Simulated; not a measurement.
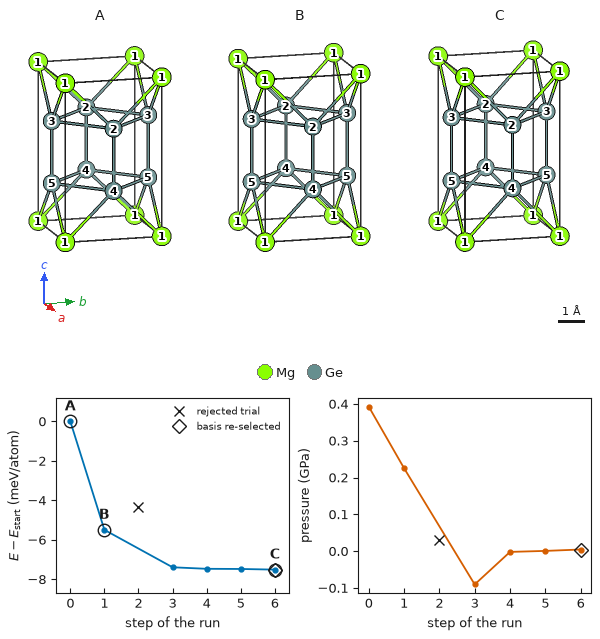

Frames of a relaxation of crystalline MgGe₄ (a generated structure, set up in P4/mmm), marked on the history of the run. Style: ball-and-stick. Shown: the cell of the calculation, slightly off an axis.

These are results of an electronic-structure code, DFT PBE+D3(BJ), scalar-relativistic, plane waves, PAW, not measurements. Settings: plane-wave cutoff 420 eV; k-point mesh 10 × 10 × 6; occupations gaussian; smearing width 0.1 eV; no spin polarisation; cell and atoms relaxed; force threshold 0.01 eV/Å; at most 80 steps.

> Describe the path.

The energy falls by 7.5 meV per atom in 4 accepted moves (6 points after the start). Largest force component: 0.045 eV/Å at the start, 0.00038 eV/Å at the end. The pressure goes from 0.39 to 0.00 GPa. The line search rejected the trial step at point 2 of the run, counted from 0. At 1 point the geometry stayed and the basis and grid were re-selected for the new cell (energy shift of less than 0.05 meV per atom at most each time). The largest moves relative to the cell, 0.023 Å, are those of Ge2, Ge3, Ge4 and Ge5. Ge4 goes along +c. Mg stays in place. Cell: a = b 3.931 → 3.871 Å (−1.5 %), c 6.403 → 6.638 Å (+3.7 %). Volume +0.5 %. Among the contacts that change: Mg1–Ge2 2.769 → 2.815 Å, Ge2–Ge4 2.503 → 2.550 Å, Ge2–Ge3 2.780 → 2.737 Å. The space group stays P4/mmm (No. 123). Energy changes below include the shifts from bases selected anew. From step 0 to 1: Ge atoms move most (0.02 Å), volume +0.2 %, energy −5.5 meV per atom. From step 1 to 6: volume +0.3 %, energy −2.0 meV per atom.

| step | E − E(0), meV/atom | largest force component, eV/Å | pressure, GPa | volume, Å³/atom | note |
| --- | --- | --- | --- | --- | --- |
| 0 | 0.00 | 0.0455 | 0.39 | 19.793 |  |
| 1 | -5.49 | 0.0629 | 0.23 | 19.832 |  |
| 2 | -4.33 | 0.2106 | 0.03 | 19.853 | rejected |
| 3 | -7.39 | 0.0029 | -0.09 | 19.919 |  |
| 4 | -7.47 | 0.0109 | 0.00 | 19.895 |  |
| 5 | -7.47 | 0.0006 | 0.00 | 19.896 |  |
| 6 | -7.51 | 0.0004 | 0.00 | 19.896 | same geometry, new basis |

Timing: the PBE+D3(BJ) cell relaxation behind this (5 atoms in its input) took 4 min on one thread of Intel Xeon at 2.5 GHz (Skylake/Cascade Lake), with a peak memory of 0.55 GiB. Launch command: `dft run input.yaml --threads 1 --pin off --max-ram 2560MiB --backend cpu --events-out ev --progress --plain --runs-dir out`. The host was shared with other jobs. The program was a development build.
